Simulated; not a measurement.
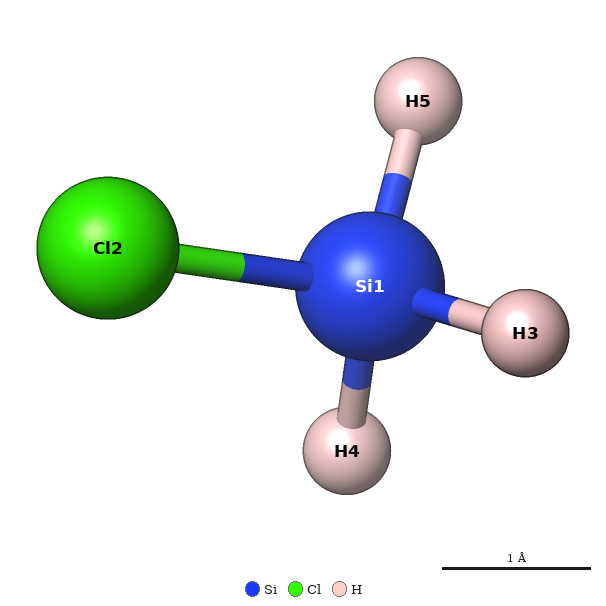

The view is orthographic, and the bar gives the scale. Computed geometry: PBE0-D4/def2-TZVP optimisation.

Give an XYZ file in the frame of the picture: x to the right, y up, z towards the viewer, origin at the mean of the atomic positions.

```xyz
5
ClH3Si
Si   0.11  -0.02  -0.06
Cl  -1.67   0.24   0.93
H    1.16  -0.33   0.93
H   -0.05  -1.13  -1.02
H    0.44   1.24  -0.78
```

Cost: the PBE0-D4/def2-TZVP relaxation behind this (5 atoms in its input) needed 3.1 s of wall time on 8 threads of Arm Neoverse V2. The host was shared with other jobs. The program was a development build.
